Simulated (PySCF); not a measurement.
**C2H3BrO (acetyl bromide): SVWN5/6-31G(d) (spherical functions)**

What is the energy change on altering one bond length of C2H3BrO (acetyl bromide) at SVWN5/6-31G* (spherical functions)? The job is set up through a Python script.

The calculation is run with PySCF 2.14.0.

1 further run of the same task is left out (set aside as unsound or not needed).

**1. The molecule**

The species is C2H3BrO (7 atoms), meant as a singlet with charge 0. As SMILES, `CC(=O)Br`. The shape is that of a PBE0-D4/def2-TZVP optimisation.

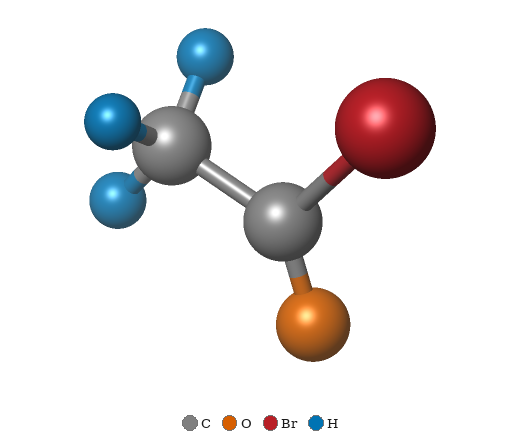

Viewed from a chosen angle; carbon grey, oxygen orange, bromine red, hydrogen blue.

**2. The energy at SVWN5/6-31G(d) (spherical functions)**

The input, calc.py:

```python
from pyscf import gto, dft

molecule = gto.Mole()
molecule.atom = '''
C      0.599459     1.112954     0.422581
C     -0.654261    -1.382146     0.061170
O     -1.151788    -2.908780     1.596327
Br    -1.496625    -1.988634    -3.527741
H      1.033775     1.376231     2.417810
H     -0.648686     2.607198    -0.256020
H      2.318165     1.183158    -0.714128
'''
molecule.unit = 'bohr'
molecule.verbose = 3
molecule.basis = '6-31g*'
molecule.spin = 0
molecule.max_memory = 1860
molecule.charge = 0
molecule.build()

calc0 = dft.RKS(molecule)
calc0.xc = 'svwn'
calc0.grids.level = 5
calc0.conv_tol = 1e-10
calc0.kernel()
if not calc0.converged:
    calc0 = calc0.newton().run(calc0.mo_coeff, calc0.mo_occ)

energy = calc0.e_tot
print(f'total energy: {energy:.8f} hartree')
```

Launch:

```bash
OMP_NUM_THREADS=1 python calc.py
```

The log of the run:

```text
converged SCF energy = -2722.28357694173
total energy: -2722.28357694 hartree
```

Wall time 15 s (1 thread of Intel Xeon at 2.70GHz, shared host); peak memory 0.28 GiB.

**3. The distorted shape**

The input, geometry.xyz:

```xyz
7
C2H3BrO
C      0.515371     0.351729     0.331352
C     -0.148069    -0.968621     0.140102
O     -0.411349    -1.776481     0.952472
Br    -0.593829    -1.289561    -1.759068
H      0.745201     0.491049     1.387182
H     -0.343270     1.379670    -0.135480
H      1.424871     0.388879    -0.270168
```

The input, input.py:

```python
from pyscf import gto, dft

mol = gto.M(
    atom='geometry.xyz',
    basis='6-31g*',
    spin=0,
    max_memory=1860,
    charge=0,
    verbose=3,
)

mf = dft.RKS(mol, xc='svwn')
mf.grids.level = 5
mf.conv_tol = 1e-10
mf.kernel()
if not mf.converged:
    mf = mf.newton().run(mf.mo_coeff, mf.mo_occ)

etot = mf.e_tot
print('E(%s) = %.9f' % ('SVWN5', etot))
```

Launch:

```bash
OMP_NUM_THREADS=1 python input.py
```

The log of the run:

```text
converged SCF energy = -2722.24993681514
E(SVWN5) = -2722.249936815
```

Wall time 9.6 s (1 thread of Intel Xeon at 2.70GHz, shared host); peak memory 0.28 GiB.

**4. Summary of results**

Level: SVWN5/6-31G* (spherical functions).

```
                                                         quantity           value
                                        first shape: total energy  -2722.28358 Eh
                                       first shape: dipole moment          2.85 D
                                         first shape: HOMO energy        -6.80 eV
                                         first shape: LUMO energy        -2.21 eV
                                       first shape: HOMO–LUMO gap         4.59 eV
                                    distorted shape: total energy  -2722.24994 Eh
                                   distorted shape: dipole moment          2.87 D
                                     distorted shape: HOMO energy        -6.78 eV
                                     distorted shape: LUMO energy        -2.46 eV
                                   distorted shape: HOMO–LUMO gap         4.32 eV
energy change with the C1–H6 bond stretched from 1.091 to 1.418 Å        0.915 eV
```

With the C1–H6 bond stretched from 1.091 to 1.418 Å the energy rises by 0.92 eV (88.3 kJ/mol). The first shape isn't relaxed at this level, so the change isn't measured from a minimum.
